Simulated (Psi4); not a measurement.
# H2O2 (hydrogen peroxide): CCSD(T)/heavy-aug-cc-pVDZ

What is the energy change on altering one bond length of H2O2 (hydrogen peroxide) at CCSD(T)/heavy-aug-cc-pVDZ? 

The results are computed with Psi4 1.11.

3 further runs of the same task are left out: 2 that didn't finish, 1 set aside as unsound or not needed.

## Step 1: Starting point

H2O2: 4 atoms, total charge 0, spin state singlet. SMILES: `OO`. Geometry: relaxed at PBE0-D4/def2-TZVP.

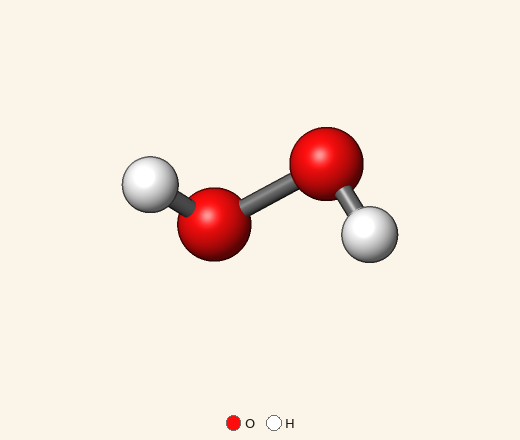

Viewed from a chosen angle; oxygen red, hydrogen white.

## Step 2: The energy at CCSD(T)/heavy-aug-cc-pVDZ

Contents of input.dat:

```
memory 1.6 GB

molecule molecule1 {
  0 1
  O
  O 1 1.425554
  H 1 0.964977 2 101.08665
  H 2 0.964981 1 101.08205 3 113.39133
  symmetry c1
  no_reorient
  no_com
}

set {
  basis    heavy-aug-cc-pVDZ
  scf_type pk
}

energy_value, wavefunction = energy("ccsd(t)", return_wfn=True)
```

The run is started by

```
psi4 input.dat output.dat -n 1
```

output.dat:

```text
[...]
  Running in c1 symmetry.
[...]
  Nuclear repulsion =   37.283116946774129
[...]
  Multiplicity = 1
[...]
  Nalpha       = 9
  Nbeta        = 9
[...]
    Number of basis functions: 56
[...]
   @RHF iter   1:  -150.75424945934654   -7.04925e-01   5.69698e-03 ADIIS/DIIS
[...]
   @RHF iter  12:  -150.80260937032995   -4.54747e-13   4.59853e-09 DIIS
[...]
    Orbital Energies [Eh]
    ---------------------
    Doubly Occupied:
       1A    -20.639607     2A    -20.639308     3A     -1.492250
       4A     -1.215652     5A     -0.723119     6A     -0.715888
       7A     -0.618352     8A     -0.517057     9A     -0.483001
[...]
  @RHF Final Energy:  -150.80260937032995
   => Energetics <=
    Nuclear Repulsion Energy =             37.2831169467741290
    One-Electron Energy =                -282.0829844743030890
    Two-Electron Energy =                  93.9972581571990276
    Total Energy =                       -150.8026093703299466
[...]
 Multipole Moments:
 ------------------------------------------------------------------------------------
     Multipole            Electronic (a.u.)      Nuclear  (a.u.)        Total (a.u.)
 ------------------------------------------------------------------------------------
 L = 1.  Multiply by 2.5417464519 to convert [e a0] to [Debye]
 Dipole X            :          0.1459358           -0.7662648           -0.6203290
 Dipole Y            :         -0.0958670            0.5034083            0.4075413
 Dipole Z            :          0.0000326           -0.0000663           -0.0000338
 Magnitude           :                                                    0.7422250
[...]
      * MP2 total energy                      = -151.219664690041554
[...]
      * CCSD total energy                     = -151.231349944319362
[...]
      * CCSD(T) total energy                  = -151.243783369587788
[...]
```

It took 9 s on 1 thread of Intel Xeon Platinum 8259CL at 2.50GHz (Skylake/Cascade Lake), shared host; peak memory 0.27 GiB.

## Step 3: The distorted shape at the same level

Contents of h2o2.dat:

```
memory 1.6 GB

molecule mol {
  O     -0.507184    -0.605245     0.121800
  O      0.027916     0.704255     0.298100
  H      0.166016    -1.141145     0.558600
  H      0.252100     0.969800    -0.704900
  symmetry c1
  no_reorient
  no_com
}

set {
  scf_type pk
}

energy('ccsd(t)/heavy-aug-cc-pVDZ')
```

The run is started by

```
psi4 -n 1 h2o2.dat h2o2.out
```

h2o2.out:

```text
[...]
  Running in c1 symmetry.
[...]
  Nuclear repulsion =   36.801644530755972
[...]
  Multiplicity = 1
[...]
  Nalpha       = 9
  Nbeta        = 9
[...]
    Number of basis functions: 56
[...]
   @RHF iter   1:  -150.74026727948331   -7.60170e-01   5.74455e-03 ADIIS/DIIS
[...]
   @RHF iter  13:  -150.79153179269883   -4.54747e-13   2.88002e-09 DIIS
[...]
    Orbital Energies [Eh]
    ---------------------
    Doubly Occupied:
       1A    -20.646281     2A    -20.637065     3A     -1.482029
       4A     -1.197919     5A     -0.716597     6A     -0.696976
       7A     -0.614606     8A     -0.511008     9A     -0.478202
[...]
  @RHF Final Energy:  -150.79153179269883
   => Energetics <=
    Nuclear Repulsion Energy =             36.8016445307559721
    One-Electron Energy =                -281.2249877254695321
    Two-Electron Energy =                  93.6318114020147618
    Total Energy =                       -150.7915317926988052
[...]
 Multipole Moments:
 ------------------------------------------------------------------------------------
     Multipole            Electronic (a.u.)      Nuclear  (a.u.)        Total (a.u.)
 ------------------------------------------------------------------------------------
 L = 1.  Multiply by 2.5417464519 to convert [e a0] to [Debye]
 Dipole X            :          7.0909402           -6.4553574            0.6355829
 Dipole Y            :         -1.3664676            1.1730191           -0.1934485
 Dipole Z            :         -6.4508700            6.0715011           -0.3793689
 Magnitude           :                                                    0.7650547
[...]
      * MP2 total energy                      = -151.213497253311942
[...]
      * CCSD total energy                     = -151.224831194247088
[...]
      * CCSD(T) total energy                  = -151.237731064652081
[...]
```

It took 11 s on 1 thread of Intel Xeon Platinum 8259CL at 2.50GHz (Skylake/Cascade Lake), shared host; peak memory 0.27 GiB.

## Step 4: Summary of results

Level: CCSD(T)/heavy-aug-cc-pVDZ.

| quantity | value |
| --- | --- |
| first shape: total energy | -151.24378 Eh |
| first shape: HOMO energy (Hartree–Fock orbitals) | -13.14 eV |
| first shape: LUMO energy (Hartree–Fock orbitals) | 3.02 eV |
| first shape: HOMO–LUMO gap (Hartree–Fock orbitals) | 16.17 eV |
| first shape: correlation energy | -441.2 mEh |
| first shape: (T) correction | -12.43 mEh |
| first shape: T1 diagnostic | 0.012 |
| distorted shape: total energy | -151.23773 Eh |
| distorted shape: HOMO energy (Hartree–Fock orbitals) | -13.01 eV |
| distorted shape: LUMO energy (Hartree–Fock orbitals) | 3.00 eV |
| distorted shape: HOMO–LUMO gap (Hartree–Fock orbitals) | 16.01 eV |
| distorted shape: correlation energy | -446.2 mEh |
| distorted shape: (T) correction | -12.90 mEh |
| distorted shape: T1 diagnostic | 0.013 |
| energy change with the O2–H4 bond stretched from 0.965 to 1.061 Å | 0.165 eV |

What this shows: With the O2–H4 bond stretched from 0.965 to 1.061 Å the energy rises by 0.16 eV (15.9 kJ/mol). The first shape isn't relaxed at this level, so the change isn't measured from a minimum. The triples (first shape) make up 2.8 % of the correlation energy. The triples (distorted shape) make up 2.9 % of the correlation energy.
